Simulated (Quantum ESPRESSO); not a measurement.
# SnF₂: electron bands

A single layer of SnF₂ with a hexagonal cell, 2.6 Å from its lowest to its highest nuclei, a = 3.489 Å in the plane. The plot shows bands computed with PBE and spin–orbit coupling in Quantum ESPRESSO (a plane-wave cutoff of 1143 eV). Dots are the computed points. Zero is the top of the valence band.

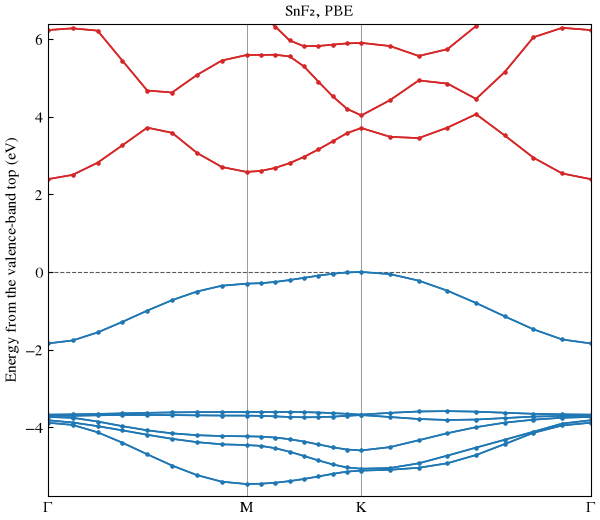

On the lines shown, the highest filled state is at K, the lowest empty one at Γ. That makes an indirect gap of 2.39 eV. Vertical transitions start at 2.88 eV, at M. The uppermost valence band stands alone and spans 1.8 eV. A gap of 1.7 eV parts them from the next set. Gaps from PBE tend to fall short of measured ones, often by a third or more.

Wall times in the study that this comes from, which may hold more runs than are used here (Quantum ESPRESSO's pw.x, PBE, spin-orbit, SnF2, 3 atoms, cutoff 84 Ry), all on 4 MPI ranks of Arm Neoverse V1, shared host:

| run | k-mesh | wall time |
| --- | --- | --- |
| SCF | 12×12×1 | 2.1 min |
| bands at fixed density | – | 36 s |

Each time is that of one step. Some steps read the files of earlier runs, which need not all be listed here.

[This study's Quantum ESPRESSO runs used version 7.5.]
